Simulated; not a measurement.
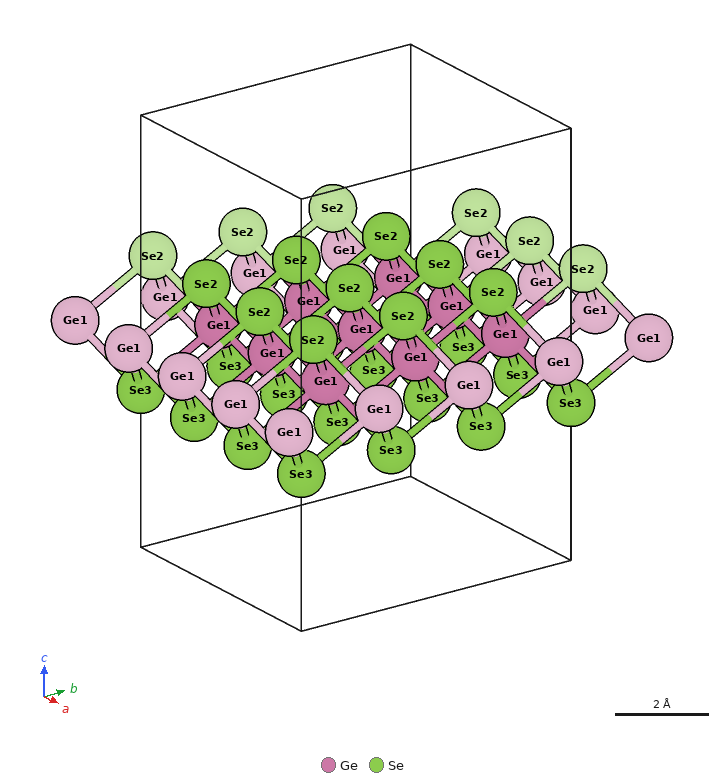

**Figure 1.** The structure as given in the input (ball-and-stick view of the 3 × 3 repeat of the cell, with the vacuum cut short, seen slightly off an axis; neighbours outside the cell are drawn fainter; atoms are numbered from 1 in the order of the input). An atom can appear more than once, as a periodic image. Near neighbours in the periodic cell (some may lie outside the picture): Ge has 6 Se at 2.23 Å; Se has 3 Ge at 2.23 Å.

**Run report: GeSe$_{2}$, single-point calculation**

System: GeSe$_{2}$ (slab, 3 atoms in the cell).
Method: DFT PBE, scalar-relativistic, plane waves, PAW, no spin polarisation.

Figures and captions count atoms from 1; the log counts them from 0 in places.

**Input**
```yaml
crystal:
  lattice:
    - [3.14712, 0.0, 0.0]
    - [-1.57356, 2.725486, 0.0]
    - [0.0, 0.0, 18.0]
  atoms:
    - { symbol: Ge, position: [0.33333333, 0.66666667, 0.5] }
    - { symbol: Se, position: [0.66666667, 0.33333333, 0.57201614] }
    - { symbol: Se, position: [0.0, 0.0, 0.42798386] }
  periodic: [true, true, false]
basis:
  ecutwfc: 420
kpoints:
  mp_grid: { grid: [6, 6, 1] }
hamiltonian:
  xc: pbe
scf:
  occupations: { method: gaussian, width: 0.1 }
output:
  forces: true
  stress: true
  eigenvalues: true
```

Command:
```bash
dft run input.yaml --threads 4 --pin off --max-ram 11264MiB --backend cpu --events-out ev --progress --plain --runs-dir out
```

**The program's output**
```
Warning: crystal.periodic: the lattice vector that does not repeat stood 0.000° off the slab's normal, 18.000 Å along it as the deck builds it. The run solves the slab on a vector along the normal, 28.985 Å long, with every atom where it was (on the deck's vector they left 15.41 Å outside them, and the widest stretch free of ions among them is 1.30 Å). A fractional position that the run reports is one of the run's cell, which starts as this one, and not of the deck's: it goes into a deck with that cell's vectors. The slab on that cell runs as it stands in a deck that lists each atom with its symbol and moment, types crystal.periodic and leaves out crystal.checkpoint, crystal.saddle_side, crystal.structure_sha256, crystal.space_group, crystal.setting, crystal.reduce_to_primitive, crystal.supercell, crystal.defects and each atom's wyckoff. Where those keys changed the vectors of the plane, lay the indices of each lattice_plane and lattice_line anew on these rows. Along the normal they count this vector already. An outside_sphere can name other atoms there (type this run's as sites). In the order of the run's atom list the slab is: crystal.lattice: [[3.14712, 0.0, 0.0], [-1.57356, 2.725486, 0.0], [0.0, -0.0, 28.985162080000002]]; position: [0.3333333300000001, 0.6666666700000001, 0.31050369755255136]; position: [0.66666667, 0.33333333000000004, 0.35522625305947575]; position: [0.0, 0.0, 0.265781142045627];
crystal.periodic: the lattice vector that does not repeat stood 0.000° off the slab's normal, 18.000 Å along it as the deck builds it. The run solves the slab on a vector along the normal, 28.985 Å long, with every atom where it was (on the deck's vector they left 15.41 Å outside them, and the widest stretch free of ions among them is 1.30 Å). A fractional position that the run reports is one of the run's cell, which starts as this one, and not of the deck's: it goes into a deck with that cell's vectors. The slab on that cell runs as it stands in a deck that lists each atom with its symbol and moment, types crystal.periodic and leaves out crystal.checkpoint, crystal.saddle_side, crystal.structure_sha256, crystal.space_group, crystal.setting, crystal.reduce_to_primitive, crystal.supercell, crystal.defects and each atom's wyckoff. Where those keys changed the vectors of the plane, lay the indices of each lattice_plane and lattice_line anew on these rows. Along the normal they count this vector already. An outside_sphere can name other atoms there (type this run's as sites). In the order of the run's atom list the slab is: crystal.lattice: [[3.14712, 0.0, 0.0], [-1.57356, 2.725486, 0.0], [0.0, -0.0, 28.985162080000002]]; position: [0.3333333300000001, 0.6666666700000001, 0.31050369755255136]; position: [0.66666667, 0.33333333000000004, 0.35522625305947575]; position: [0.0, 0.0, 0.265781142045627];
Engine: dft, x86_64-unknown-linux-gnu
Pseudopotentials: kind: paw
Pseudopotential: Ge, paw, valence charge 14, recommended cutoff 420 eV (normal), Ge.paw
Pseudopotential: Se, paw, valence charge 16, recommended cutoff 420 eV (normal), Se.paw
Functional definition: PBE
  parameter kappa = 0.804
  parameter beta = 0.06672455060314922
  exchange = pbe_x(kappa = kappa, mu = beta*pi^2/3)
  correlation = pbe_c(beta = beta)
Crystal: 3 atoms, lattice volume = 248.618 Å³
Basis set: ecut = 420 eV, 4825 PW (Γ), exchange–correlation on 48×48×400 points (8 copies of the dense FFT grid, shifted against one another)
Bands: 28, of which v1, the nominal top of the filled ones, is band 23 counted from 1 (22 counted from 0)
Symmetry: 12 space group operations
Space group: P-3m1 (ITA 164), of the structure as read, at distance tolerance 6.3e-5 Å
k-points: 7 of 36
Non-local potential: Ge, projectors of the file, l = 0: 2, l = 1: 2, l = 2: 3, l = 3: 1
Non-local potential: Se, projectors of the file, l = 0: 2, l = 1: 2, l = 2: 3, l = 3: 1
PAW form: soft (Blöchl's): semilocal exchange-correlation on the pseudo side does not see the compensation charge
PAW one-centre angular grid: Ge, 590 points (default); XC on 64 Gauss nodes
PAW one-centre angular grid: Se, 590 points (default); XC on 64 Gauss nodes
Initial density: superposition of atomic densities (neutral atoms: chi_scale 0, normalization atom), corrected by the library's trained network
Initial wavefunctions: pseudopotential atomic-orbital guess
Functional: x = pbe(κ = 0.804, μ = 0.2195149727645171), c = pbe(β = 0.06672455060314922)
SCF iter   1: F=—  HF=-15229.531856 eV  |F-HF|=—  |Δ(HF+E_count)|=         —  Δρ=1.72e-3  dr2=1.10e-2  ethr=1.77e-3  ⟨swp⟩=15.0  Hψ=1377  notcnv=0
preconditioner: auto → LDOS  [insulator: Δε(μ)=0.745 eV  Ē_g=12.246 eV  σ=0.100 eV  W_gap=0.50  n_scr=18 (ndim 8)  ℏωp=9.4 eV  f_vac=0.781  D(μ)=1.92/eV (n_scr^D=10)  ε∞_Penn≈1.6  β→1.0]
SCF iter   2: F=—  HF=-15229.538306 eV  |F-HF|=—  |Δ(HF+E_count)|=   6.45e-3  Δρ=1.12e-3  dr2=1.07e-2  ethr=2.40e-5  ⟨swp⟩=4.4  Hψ=625  notcnv=0  defer=6
SCF iter   3: F=—  HF=-15229.535355 eV  |F-HF|=—  |Δ(HF+E_count)|=   2.95e-3  Δρ=2.69e-4  dr2=2.22e-4  ethr=2.33e-5  ⟨swp⟩=3.1  Hψ=377  notcnv=0  defer=6
SCF iter   4: F=—  HF=-15229.535377 eV  |F-HF|=—  |Δ(HF+E_count)|=   2.26e-5  Δρ=7.30e-5  dr2=6.99e-6  ethr=4.83e-7  ⟨swp⟩=4.0  Hψ=501  notcnv=0  defer=6
SCF iter   5: F=—  HF=-15229.535315 eV  |F-HF|=—  |Δ(HF+E_count)|=   6.25e-5  Δρ=3.71e-5  dr2=1.54e-6  ethr=1.52e-8  ⟨swp⟩=3.4  Hψ=444  notcnv=0  defer=5
SCF iter   6: F=—  HF=-15229.535318 eV  |F-HF|=—  |Δ(HF+E_count)|=   3.49e-6  Δρ=7.75e-6  dr2=7.63e-8  ethr=2.17e-10  ⟨swp⟩=16.9  Hψ=1560  notcnv=0
SCF iter   7: F=-15229.535319 eV  HF=-15229.535319 eV  |F-HF|=6.39e-8  |Δ(HF+E_count)|=   2.37e-7  Δρ=2.56e-6  dr2=9.59e-9  ethr=1.66e-10  ⟨swp⟩=10.0  Hψ=972  notcnv=0
SCF 1 converged in 7 iterations: F = -15229.535319 eV  dr2 = 9.59e-9
  greatest PAW one-centre occupation: 1.000 electrons in one spin orbital (limit 2), on the Se atom at site 2 (counted from 0), in its partial waves of l = 2
SCF converged after 7 iterations
Free energy (F): -15229.535319 eV
Harris-Foulkes:  -15229.535319 eV  (|F-HF|=6.39e-8)
Internal energy: -15229.525644 eV  (E = F + TS)
E sigma→0 (E₀):  -15229.530481 eV
Entropy (-TS):   -0.009674 eV (-3.225 meV/atom)
Fermi energy:    -4.815797 eV
--- Per-component energies (eV) ---
  E_band       = -1554.715834
  E_kinetic    = 374.313673
  E_local      = -137642.980090  (includes V_loc(G=0)·N_el)
  E_nonlocal   = -769.070953
  E_hartree    = 68316.161084
  E_xc         = -294.814780
  E_vxc        = -275.397361  (∫ρ·V_xc dr)
  E_paw        = -5842.534799  (= ΣΔE_a)
  E_vpaw       = 126.100780  (= ΣTr[D̂ρ^β])
  E_aug_tail   = -0.000879  (compensation charges beyond the density's cutoff)
  E_ewald      = 60629.401099
  E_smearing   = -0.009674  (= −TS)
  E_closure    = -0.000000  (closes the sum)
  Σ components = -15229.535319   (vs F -15229.535319, Δ=0.00e0)
--- Forces (eV/Å), atoms counted from 1 ---
  atom   1  Ge     0.00000000     0.00000000     0.00000000
  atom   2  Se     0.00000000    -0.00000000     7.54548221
  atom   3  Se    -0.00000000     0.00000000    -7.54548221
  max |Σ_I F_I| component: 9.25e-18 eV/Å
--- 2D stress c σ (N/m, compression-positive) ---
       41.630421      -0.000000       0.000000
        0.000000      41.630421       0.000000
        0.000000       0.000000       0.000000
  P = ½ c Tr σ = 41.6304 N/m
--- Band table (eV; the first three rows and the last of 7) ---
  k-point 0: bands = ["-52.8000", "-52.8000", "-52.7998", "-52.7998", "-52.7538", "-52.7538", "-52.7491", "-52.7491", "-52.7325", "-52.7309", "-30.4590", "-30.4590", "-30.3781", "-30.3552", "-30.3552", "-23.9409", "-20.2904", "-12.5091", "-7.6514", "-5.8984", "-5.8984", "-5.1941", "-5.1941", "-1.2608 (-1.2608°)", "-0.7972 (-0.7973°)", "-0.3297 (-0.3373°)", "-0.1986", "-0.0084"]
  k-point 1: bands = ["-52.8002", "-52.7997", "-52.7980", "-52.7977", "-52.7542", "-52.7539", "-52.7503", "-52.7492", "-52.7312", "-52.7297", "-30.4837", "-30.4460", "-30.3698", "-30.3606", "-30.3517", "-23.4171", "-19.8290", "-12.2305", "-9.5180", "-7.5149", "-7.3134", "-7.1184", "-4.8165", "-1.9407", "-0.4645 (-0.4647°)", "0.0009 (-0.0013°)", "0.9510", "1.0986"]
  k-point 2: bands = ["-52.8007", "-52.7995", "-52.7938", "-52.7935", "-52.7555", "-52.7542", "-52.7524", "-52.7495", "-52.7285", "-52.7275", "-30.5377", "-30.4297", "-30.3885", "-30.3349", "-30.3322", "-21.8794", "-18.7822", "-13.9926", "-11.6671", "-9.5499", "-9.0080", "-6.7236", "-5.4067", "-4.0600", "-0.6944", "0.0110", "1.3424", "1.9816"]
  k-point 6: bands = ["-52.7966", "-52.7952", "-52.7947", "-52.7947", "-52.7566", "-52.7539", "-52.7539", "-52.7501", "-52.7263", "-52.7263", "-30.4988", "-30.4988", "-30.3578", "-30.3578", "-30.3214", "-18.7618", "-18.7618", "-16.2940", "-11.7743", "-11.7743", "-11.5756", "-6.9739", "-6.9739", "-2.8941", "1.0178", "1.0178", "2.3230", "4.5626"]
  ° read free of the cell's end (the report's vacuum.weakly_bound_levels)
```

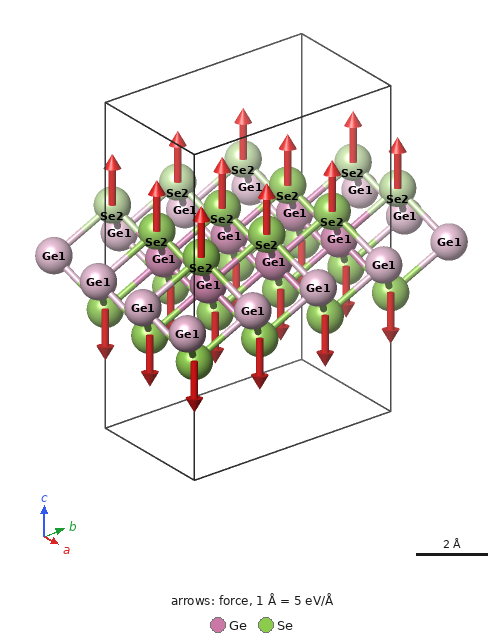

**Figure 2.** Forces on the atoms as red arrows (ball-and-stick view of the 2 × 3 repeat of the cell, with the vacuum cut short, seen slightly off an axis; neighbours outside the cell are drawn fainter; atoms are numbered from 1 in the order of the input). The largest act on Se2, Se3 (7.55 eV/Å). The geometry is not a stationary point of this energy.

**Summary**

| quantity | value |
| --- | --- |
| outcome | converged |
| electrons treated | 46 |
| free energy | −15229.5353 eV |
| Fermi energy | −4.816 eV |
| gap on the k-point mesh | none (metallic) |
| largest force (length of the vector) | 7.545 eV/Å |
| hardware | 4 threads of Intel Xeon @ 2.50GHz (Skylake/Cascade Lake), 189 GiB of memory available, shared host |
| wall time | 3.8 s (CPU time 12 s) |
| peak memory | 0.58 GiB |
